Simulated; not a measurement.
# Cs chain started as a strip of triangles: period, moment and channels by functional, part 2 of 3

Aim: how far do the period, the moment and the conductance of the Cs chain started as a strip of triangles depend on the functional, the datasets and spin-orbit coupling, and at what cost?

DFT PBE, plane waves, PAW; relaxation of a chain's period (the session's first sound run).

So far. Step 2 (Relaxing the period, level PBE, cutoff 420 eV): The cell's length comes to 5.163 Å with no moment.

### 3. Bands of the perfect wire, level PBE, k-mesh 1×1×16

This step: DFT PBE, plane waves, PAW; channels and complex bands of a perfect chain.

At the relaxed period the Bloch states of the perfect chain are found at each energy: those that move forward count the open channels, and those that decay describe how a disturbance dies away inside the wire itself. An energy step of 0.035 eV is under the 0.039 eV that the program asks for its thermal average at 300 K.

Input file input.yaml:

```yaml
crystal:
  lattice:
    - [13.5, 0.0, 0.0]
    - [0.0, 12.0, 0.0]
    - [0.0, 0.0, 5.1631796496]
  atoms:
    - { symbol: Cs, position: [0.323508846, 0.5, 0.0] }
    - { symbol: Cs, position: [0.676491154, 0.5, 0.5] }
kpoints:
  mp_grid: { grid: [1, 1, 16] }
  band_path: { path: ["Γ", Z], npoints: 60 }
scf:
  occupations: { method: fermi_dirac, width: 0.05 }
hamiltonian:
  xc: pbe
output:
  transmission:
    e_range: [-2, 2]
    de: 0.035
    kmesh: [1, 1]
    reduced_basis: true
    leads: [[0, 0]]
  dos: { projected: true, e_range: [-6, 4] }
  write_potential: true
  write_density: true
  volumetric_format: npy
  elf: true
```

Command:

```console
$ dft run input.yaml --threads 4 --pin off --max-ram 16384MiB --backend cpu --events-out ev --progress --plain --runs-dir out
```

Numbers of over 12 decimals in the logs are rounded to 6 here.

The log of the run:

```text
[...]
Crystal: 2 atoms, lattice volume = 836.435 Å³
Basis set: ecut = 420 eV, 16361 PW (Γ)
Bands: 13, of which v1, the nominal top of the filled ones, is band 9 counted from 1 (8 counted from 0)
Symmetry: 8 space group operations
[...]
k-points: 9 of 16
[...]
SCF iter   1: F=—  HF=-11340.951330 eV  |F-HF|=—  |Δ(HF+E_count)|=         —  Δρ=7.63e-4  dr2=7.29e-2  ethr=1.77e-3  ⟨swp⟩=9.2  Hψ=919  notcnv=0
[...]
SCF iter   8: F=-11340.947523 eV  HF=-11340.947523 eV  |F-HF|=8.26e-9  |Δ(HF+E_count)|=   4.02e-8  Δρ=4.73e-7  dr2=5.17e-9  ethr=5.56e-10  ⟨swp⟩=6.3  Hψ=465  notcnv=0
SCF 1 converged in 8 iterations: F = -11340.947523 eV  dr2 = 5.17e-9
[...]
NSCF: frozen V_eff on 61 k-points
transmission: 7 of 42 steps passed
transmission: 14 of 42 steps passed
[...]
transmission: 42 of 42 steps passed
WARN: The output density's exchange-correlation potential varies sharply where the density is thin. Do not read a vacuum level from v_tot or v_xc, or from such a field of the output density. On a cell that repeats whose density bears no net charge and no dipole along the vacuum's axis use v_es (v_loc + v_h of the components); under efield.dipole_correction with no amplitude use v_es + v_field, which holds any externa [...]
SCF converged after 8 iterations
Free energy (F): -11340.947523 eV
[...]
Internal energy: -11340.923809 eV  (E = F + TS)
E sigma→0 (E₀):  -11340.935666 eV
Entropy (-TS):   -0.023713 eV (-11.857 meV/atom)
Fermi energy:    -0.728536 eV
[...]
--- Band table (eV; the first three rows and the last of 9) ---
  k-point 0: bands = [... 5 lower, -11.7880, -11.7168, -11.7059, -1.6955, -0.9016, -0.0500, 0.0572, 0.4125]
  k-point 1: bands = [... 5 lower, -11.7882, -11.7212, -11.7106, -1.6635, -0.8648, -0.0385, 0.0671, 0.4361]
  k-point 2: bands = [... 5 lower, -11.7890, -11.7336, -11.7240, -1.5691, -0.7568, -0.0058, 0.0955, 0.5055]
  k-point 8: bands = [... 5 lower, -11.8289, -11.7950, -11.7950, -0.1468, -0.1468, 0.4217, 0.4217, 0.4456]
--- Transmission ---
  basis      : 1421 plane waves across, 7 finite elements along
  points     : 1, standing for a mesh of 1 x 1
  filling    : by the input's occupations and mesh, since the crystals that have channels conduct as metals do. If one of these is a semiconductor, that mesh has misplaced its level
  energies   : 115 from -2.000000 to 1.990000 eV about the Fermi level, 0.035000 eV apart; the leads are filled to 0.000000 eV, and channels, transmission and decay are at -0.005000 eV
  crystal 0  : Cs2, at the sites [0, 0], period 5.1632 Å: whole cells are its period
    offset         : up to 0.0000 Å between an atom of the period and one for which it stands
    filled         : 8.6 meV over the level at which it is neutral
    channels       : 2.000000e0 a spin
    conductance    : 9.5596e13 S/m² at 300 K; may be off by some 0.0 % by where its bands' edges are placed, 0.0 % from the distance to neutral
```

Run time: 2.5 min. Hardware: 4 threads of Arm Neoverse V1, shared host; peak memory 1.7 GiB; 9 min of CPU time.

Numbers from this step:

```
energy at zero smearing                                  : -11340.9357 eV
channels at the energy nearest the Fermi level, one spin : 2
conductance of the lead as this run defines it           : 1.999 G₀
band gap                                                 : 0 eV
```

The open channels of the lead, one spin by energy, zero at the Fermi level:

| energy (eV) | open channels of the lead, one spin |
| --- | --- |
| -0.985 | 0 |
| -0.495 | 1 |
| -0.005 | 2 |
| 0.485 | 2 |
| 1.010 | 2 |
| 1.500 | 4 |

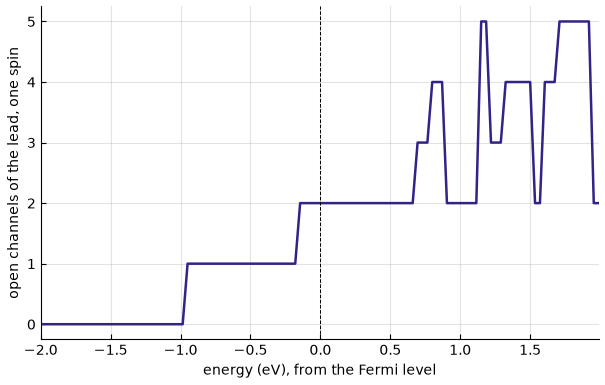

Open channels of the lead, one spin against energy.

The slowest values at each energy, most degenerate partners merged, listed up to 1.5 1/Å. The Im kz of the slowest decaying states by energy, zero at the Fermi level:

| energy (eV) | decay 1 (Å⁻¹) | decay 2 (Å⁻¹) | decay 3 (Å⁻¹) | decay 4 (Å⁻¹) |
| --- | --- | --- | --- | --- |
| -2.0000 | 0.401 | 0.478 | 0.806 | 0.815 |
| -1.7550 | 0.356 | 0.451 | 0.770 | 0.791 |
| -1.5100 | 0.300 | 0.419 | 0.732 | 0.766 |
| -1.2650 | 0.226 | 0.384 | 0.694 | 0.739 |
| -0.9850 | 0.0568 | 0.337 | 0.649 | 0.706 |
| -0.7400 | 0.286 | 0.607 | 0.676 | 0.696 |
| -0.4950 | 0.219 | 0.563 | 0.642 | 0.653 |
| -0.2500 | 0.109 | 0.516 | 0.597 | 0.606 |
| -0.0050 | 0.462 | 0.535 | 0.566 | 0.566 |
| 0.2400 | 0.393 | 0.466 | 0.486 | 0.521 |
| 0.4850 | 0.284 | 0.379 | 0.391 | 0.470 |
| 0.7650 | 0.109 | 0.296 | 0.405 | 0.405 |
| 1.0100 | 0.0427 | 0.177 | 0.302 | 0.352 |
| 1.2550 | 0.0520 | 0.129 | 0.258 | 0.369 |
| 1.5000 | 0.0497 | 0.106 | 0.266 | 0.361 |
| 1.7450 | 0.115 | 0.243 | 0.351 | 0.351 |

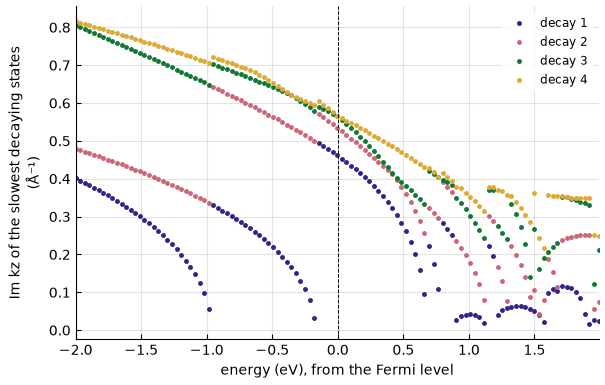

Im kz of the slowest decaying states, plotted against energy.

The electronic bands at the labelled points (eV, zero at the Fermi level):

| point | band 9 | band 10 | band 11 | band 12 | band 13 |
| --- | --- | --- | --- | --- | --- |
| Γ | -0.97 | -0.17 | 0.68 | 0.79 | 1.14 |
| Z | 0.58 | 0.58 | 1.15 | 1.15 | 1.17 |

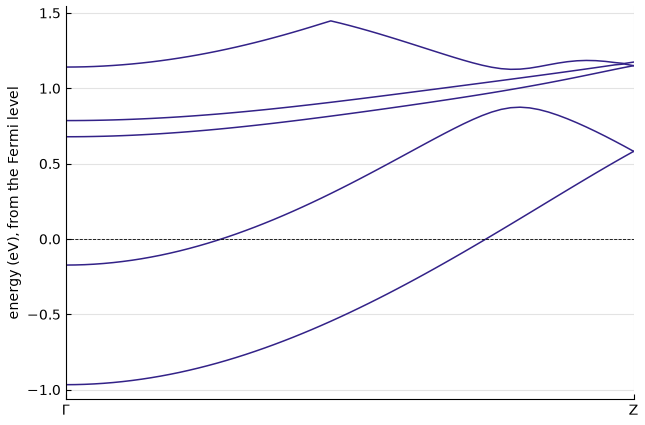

Electronic bands along the path.

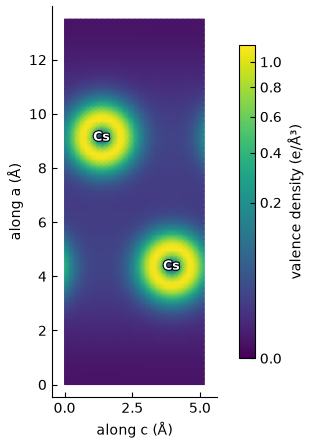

Valence density in the ca plane at fractional y = 0.500, with atoms of Cs within 0.2 Å of it. It is the smooth field of the valence electrons, not physical close to the nuclei. The map starts off the cell's origin, so that atoms lie inside it. The colour scale is stretched toward low values.

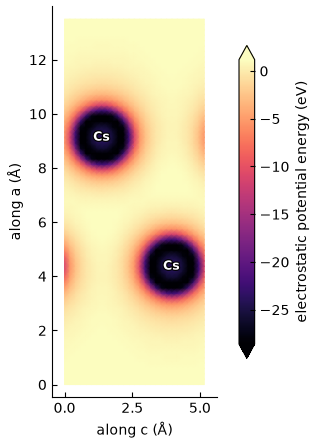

Electrostatic potential energy in the ca plane at fractional y = 0.500, with atoms of Cs within 0.2 Å of it. With pseudopotentials it is smooth inside the atoms' cores, unlike the true potential. The map starts off the cell's origin, so that atoms lie inside it.

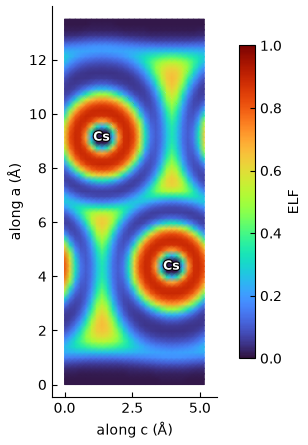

ELF in the ca plane at fractional y = 0.500, with atoms of Cs within 0.2 Å of it. It is the smooth field of the valence electrons, not physical close to the nuclei. The map starts off the cell's origin, so that atoms lie inside it.

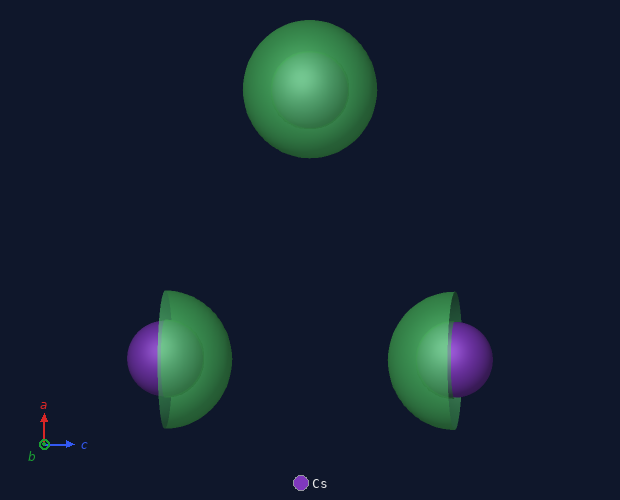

Surface of ELF = 0.82.

By hand: the program gives 9.5596 × 10^13 S/m² over the cell's cross-section of 162.00 Å² = 1.620 × 10^-18 m², so one cell conducts 1.549 × 10^-4 S. Divided by G0 = 2e²/h = 7.748 × 10^-5 S this is 2.00 G0, a resistance of 6.46 kΩ.

At the computed energy nearest the Fermi level there are 2 channels a spin, and the thermal average gives 2.00 G₀.

### 4. The relaxed wire

This step: DFT RPBE, plane waves, PAW; relaxation of a chain's period.

The relaxation is repeated under another functional. RPBE strengthens the exchange enhancement and tends to longer, weaker bonds than PBE.

Input file input.yaml:

```yaml
crystal:
  lattice:
    - [13.5, 0.0, 0.0]
    - [0.0, 12.0, 0.0]
    - [0.0, 0.0, 4.77508]
  atoms:
    - { symbol: Cs, position: [0.348900741, 0.5, 0.0], spin: 0.5 }
    - { symbol: Cs, position: [0.651099259, 0.5, 0.5], spin: 0.5 }
magnetization:
  spin_polarized: true
kpoints:
  mp_grid: { grid: [1, 1, 17] }
scf:
  occupations: { method: fermi_dirac, width: 0.05 }
hamiltonian:
  xc: rpbe
relax:
  cell: { fix: [a, b, alpha, beta, gamma] }
  max_steps: 60
```

The log of the run:

```text
[...]
Crystal: 2 atoms, lattice volume = 773.563 Å³
Basis set: ecut = 420 eV, 15015 PW (Γ), exchange–correlation on 192×162×64 points (8 copies of the dense FFT grid, shifted against one another)
Bands: 14, of which v1, the nominal top of the filled ones, is band 9 counted from 1 (8 counted from 0)
Symmetry: 8 space group operations
[...]
-0.000000       0.000000       0.004249
  P = ⅓ Tr σ = -0.0116 GPa (-0.116 kbar)
--- Relaxed structure (8 steps of the walk, 8 accepted, 1 SCFs on fresh bases) ---
[...]
cell:  # Å, volume = 877.2036 Å³
    - [13.5, 0, 0]
    - [0, 12.0, 0]
    - [0, 0, 5.414837]
  atoms:
    - { symbol: Cs, position: [0.321805, 0.500000, 0] }
    - { symbol: Cs, position: [0.678195, 0.500000, 0.500000] }
[key lines of the parts left out:]
SCF converged after 8 iterations
Magnetization: -0.0007 μB (8.9997 up, 9.0003 down)
Free energy (F): -11360.372420 eV
Fermi energy:    -0.687167 eV
```

It took 60 s on 4 threads; peak memory 1.1 GiB.

Relaxation path:

| step | energy less that of the first step (eV) | largest force component (eV/Å) | pressure (GPa) | volume (Å³) |
| --- | --- | --- | --- | --- |
| 1 | 0.0000 | 0.2702 | 0.18 | 773.56 |
| 2 | -0.0330 | 0.2294 | 0.16 | 779.61 |
| 3 | -0.1318 | 0.0840 | 0.07 | 807.68 |
| 4 | -0.1655 | 0.0167 | 0.02 | 835.02 |
| 5 | -0.1729 | 0.0082 | 0.00 | 855.02 |
| 6 | -0.1739 | 0.0133 | -0.01 | 863.17 |
| 7 | -0.1753 | 0.0057 | -0.01 | 869.33 |
| 8 | -0.1757 | 0.0003 | -0.01 | 877.20 |
| 9* | -0.1762 | 0.0003 | -0.01 | 877.20 |

Relaxation steps marked * repeat the geometry before them on a plane-wave basis chosen anew for their cell, so energy and pressure can jump there.

The run keeps the 8 symmetry operations that it works with, so distortions that break them were not tested.

| cell as run | before | after | change |
| --- | --- | --- | --- |
| c (Å) | 4.775 | 5.415 | +13.4 % |

The atoms that moved most (Å, along periodic axes as changes of fractional coordinates times the final cell, across vacuum about the mean position):

| atom | dx | dy | dz | length |
| --- | --- | --- | --- | --- |
| Cs1 | -0.366 | 0.000 | 0.000 | 0.366 |
| Cs2 | 0.366 | 0.000 | 0.000 | 0.366 |

Final coordinates:

```cif
data_structure
_symmetry_space_group_name_H-M 'P 1'
_symmetry_Int_Tables_number 1
_cell_length_a 13.5000
_cell_length_b 12.0000
_cell_length_c 5.4148
_cell_angle_alpha 90.000
_cell_angle_beta 90.000
_cell_angle_gamma 90.000
_cell_volume 877.20
loop_
_atom_site_label
_atom_site_type_symbol
_atom_site_fract_x
_atom_site_fract_y
_atom_site_fract_z
_atom_site_occupancy
Cs1 Cs 0.32181 0.50000 0.00000 1
Cs2 Cs 0.67819 0.50000 0.50000 1
```

The cell's length comes to 5.415 Å, +4.9 % against the first run, with no moment. That is +13 % against the start, more than a small adjustment.

The cell grew by 13.4 % in its periodic edges. First to last step the energy falls by 0.176 eV, across changes of basis; the largest move, 0.37 Å, is that of Cs1 and 1 other atom alike.

### 5. Bands of the perfect wire, level RPBE, k-mesh 1×1×15

This step: DFT RPBE, plane waves, PAW; channels and complex bands of a perfect chain.

The channels are counted again under RPBE, at the period that it gave.

Input file input.yaml:

```yaml
crystal:
  lattice:
    - [13.5, 0.0, 0.0]
    - [0.0, 12.0, 0.0]
    - [0.0, 0.0, 5.4148367918]
  atoms:
    - { symbol: Cs, position: [0.32180544, 0.5, 0.0] }
    - { symbol: Cs, position: [0.67819456, 0.5, 0.5] }
kpoints:
  mp_grid: { grid: [1, 1, 15] }
  band_path: { path: ["Γ", Z], npoints: 60 }
scf:
  occupations: { method: fermi_dirac, width: 0.05 }
hamiltonian:
  xc: rpbe
output:
  transmission:
    e_range: [-2, 2]
    de: 0.035
    kmesh: [1, 1]
    reduced_basis: true
    leads: [[0, 0]]
  dos: { projected: true, e_range: [-6, 4] }
```

The log of the run:

```text
[...]
Crystal: 2 atoms, lattice volume = 877.204 Å³
Basis set: ecut = 420 eV, 17087 PW (Γ)
Bands: 13, of which v1, the nominal top of the filled ones, is band 9 counted from 1 (8 counted from 0)
Symmetry: 8 space group operations
[...]
k-points: 8 of 15
[...]
k-point 7: bands = [... 5 lower, -11.8750, -11.8494, -11.8479, -0.3192, -0.0347, 0.3891, 0.4142, 0.4627]
--- Transmission ---
  basis      : 1421 plane waves across, 7 finite elements along
  points     : 1, standing for a mesh of 1 x 1
[...]
crystal 0  : Cs2, at the sites [0, 0], period 5.4148 Å: whole cells are its period
[...]
filled         : 12.5 meV over the level at which it is neutral
    channels       : 2.000000e0 a spin
[...]
[key lines of the parts left out:]
SCF converged after 8 iterations
Free energy (F): -11360.372084 eV
Fermi energy:    -0.681962 eV
```

The job ended after 2.6 min (4 threads; peak memory 1.7 GiB; 9.3 min of CPU time).

Open channels of the lead, one spin against energy, zero at the Fermi level:

| energy (eV) | open channels of the lead, one spin |
| --- | --- |
| -0.985 | 0 |
| -0.810 | 1 |
| -0.600 | 1 |
| -0.390 | 1 |
| -0.215 | 1 |
| -0.005 | 2 |
| 0.205 | 2 |
| 0.415 | 2 |
| 0.590 | 2 |
| 0.800 | 4 |
| 1.010 | 4 |
| 1.185 | 3 |
| 1.395 | 4 |
| 1.605 | 4 |
| 1.815 | 3 |

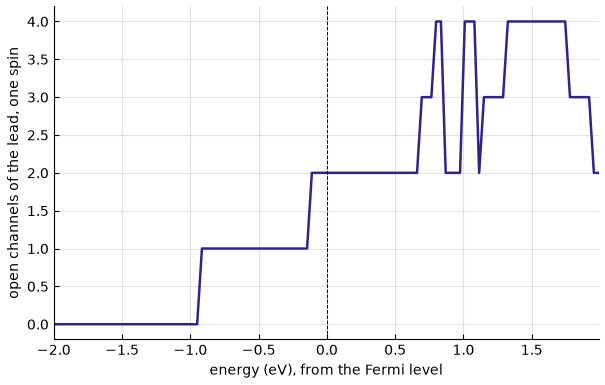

Open channels of the lead, one spin against energy.

At the computed energy nearest the Fermi level there are 2 channels a spin, and the thermal average gives 1.99 G₀.

### 6. The relaxed wire

This step: DFT PBEsol, plane waves, PAW; relaxation of a chain's period.

The relaxation is repeated under another functional. PBEsol weakens PBE's gradient terms and usually lands between LDA and PBE.

Input file input.yaml:

```yaml
crystal:
  lattice:
    - [13.5, 0.0, 0.0]
    - [0.0, 12.0, 0.0]
    - [0.0, 0.0, 4.77508]
  atoms:
    - { symbol: Cs, position: [0.348900741, 0.5, 0.0], spin: 0.5 }
    - { symbol: Cs, position: [0.651099259, 0.5, 0.5], spin: 0.5 }
magnetization:
  spin_polarized: true
kpoints:
  mp_grid: { grid: [1, 1, 17] }
scf:
  occupations: { method: fermi_dirac, width: 0.05 }
hamiltonian:
  xc: pbesol
relax:
  cell: { fix: [a, b, alpha, beta, gamma] }
  max_steps: 60
```

The log of the run:

```text
[...]
Crystal: 2 atoms, lattice volume = 773.563 Å³
Basis set: ecut = 420 eV, 15015 PW (Γ), exchange–correlation on 192×162×64 points (8 copies of the dense FFT grid, shifted against one another)
Bands: 14, of which v1, the nominal top of the filled ones, is band 9 counted from 1 (8 counted from 0)
Symmetry: 8 space group operations
[...]
-0.000000      -0.023272       0.000000
       -0.000000       0.000000       0.013764
  P = ⅓ Tr σ = -0.0097 GPa (-0.097 kbar)
--- Relaxed structure (5 steps of the walk, 5 accepted, 1 SCFs on fresh bases) ---
[...]
cell:  # Å, volume = 814.8547 Å³
    - [13.5, 0, 0]
    - [0, 12.0, 0]
    - [0, 0, 5.029967]
  atoms:
    - { symbol: Cs, position: [0.327493, 0.5, 0] }
    - { symbol: Cs, position: [0.672507, 0.5, 0.5] }
[key lines of the parts left out:]
SCF converged after 5 iterations
Magnetization: -0.0000 μB (9.0000 up, 9.0000 down)
Free energy (F): -11170.925926 eV
Fermi energy:    -0.719411 eV
```

Wall time 32 s (4 threads); peak memory 1.1 GiB; 2 min of CPU time.

The steps of the relaxation:

| step | energy less that of the first step (eV) | largest force component (eV/Å) | pressure (GPa) | volume (Å³) |
| --- | --- | --- | --- | --- |
| 1 | 0.0000 | 0.1743 | 0.10 | 773.56 |
| 2 | -0.0123 | 0.1514 | 0.09 | 776.62 |
| 3 | -0.0607 | 0.0268 | 0.02 | 801.24 |
| 4 | -0.0644 | 0.0030 | 0.00 | 809.97 |
| 5 | -0.0649 | 0.0055 | -0.01 | 814.85 |
| 6* | -0.0650 | 0.0055 | -0.01 | 814.85 |

Relaxation steps marked * repeat the geometry before them on a plane-wave basis chosen anew for their cell, so energy and pressure can jump there.

The run keeps the 8 symmetry operations that it works with, so distortions that break them were not tested.

| cell as run | before | after | change |
| --- | --- | --- | --- |
| c (Å) | 4.775 | 5.030 | +5.3 % |

The atoms that moved most (Å, along periodic axes as changes of fractional coordinates times the final cell, across vacuum about the mean position):

| atom | dx | dy | dz | length |
| --- | --- | --- | --- | --- |
| Cs1 | -0.289 | 0.000 | 0.000 | 0.289 |
| Cs2 | 0.289 | 0.000 | 0.000 | 0.289 |

Final coordinates:

```cif
data_structure
_symmetry_space_group_name_H-M 'P 1'
_symmetry_Int_Tables_number 1
_cell_length_a 13.5000
_cell_length_b 12.0000
_cell_length_c 5.0300
_cell_angle_alpha 90.000
_cell_angle_beta 90.000
_cell_angle_gamma 90.000
_cell_volume 814.85
loop_
_atom_site_label
_atom_site_type_symbol
_atom_site_fract_x
_atom_site_fract_y
_atom_site_fract_z
_atom_site_occupancy
Cs1 Cs 0.32749 0.50000 0.00000 1
Cs2 Cs 0.67251 0.50000 0.50000 1
```

The cell's length comes to 5.030 Å, -2.6 % against the first run, with no moment.

The cell grew by 5.3 % in its periodic edges. First to last step the energy falls by 0.065 eV, across changes of basis; the largest move, 0.29 Å, is that of Cs1 and 1 other atom alike.

### 7. The perfect wire, level PBEsol, k-mesh 1×1×16

This step: DFT PBEsol, plane waves, PAW; channels and complex bands of a perfect chain.

The channels are counted again under PBEsol, at the period that it gave.

Input file input.yaml:

```yaml
crystal:
  lattice:
    - [13.5, 0.0, 0.0]
    - [0.0, 12.0, 0.0]
    - [0.0, 0.0, 5.029967351]
  atoms:
    - { symbol: Cs, position: [0.327492721, 0.5, 0.0] }
    - { symbol: Cs, position: [0.672507279, 0.5, 0.5] }
kpoints:
  mp_grid: { grid: [1, 1, 16] }
  band_path: { path: ["Γ", Z], npoints: 60 }
scf:
  occupations: { method: fermi_dirac, width: 0.05 }
hamiltonian:
  xc: pbesol
output:
  transmission:
    e_range: [-2, 2]
    de: 0.035
    kmesh: [1, 1]
    reduced_basis: true
    leads: [[0, 0]]
  dos: { projected: true, e_range: [-6, 4] }
```

The log of the run:

```text
[...]
Crystal: 2 atoms, lattice volume = 814.855 Å³
Basis set: ecut = 420 eV, 15941 PW (Γ)
Bands: 13, of which v1, the nominal top of the filled ones, is band 9 counted from 1 (8 counted from 0)
Symmetry: 8 space group operations
[...]
k-points: 9 of 16
[...]
k-point 8: bands = [... 5 lower, -11.7869, -11.7530, -11.7530, -0.1116, -0.1116, 0.4333, 0.4333, 0.4567]
--- Transmission ---
  basis      : 1421 plane waves across, 7 finite elements along
  points     : 1, standing for a mesh of 1 x 1
[...]
crystal 0  : Cs2, at the sites [0, 0], period 5.0300 Å: whole cells are its period
[...]
filled         : 9.9 meV over the level at which it is neutral
    channels       : 2.000000e0 a spin
[...]
[key lines of the parts left out:]
SCF converged after 7 iterations
Free energy (F): -11170.925558 eV
Fermi energy:    -0.709317 eV
```

Elapsed: 2.6 min, on 4 threads; peak memory 1.8 GiB.

At the computed energy nearest the Fermi level there are 2 channels a spin, and the thermal average gives 2.00 G₀.

(Part 2 of 3 ends here.)

[Logs are printed without paths, hosts, clocks, repeated set-up lines and the standing remarks that a program may print on its own settings, such as how far it seeks lower states.]

[Hosts, paths, dates, database ids (printed as entryN), source tags and the programs' standing remarks are cut or masked in the printed files.]
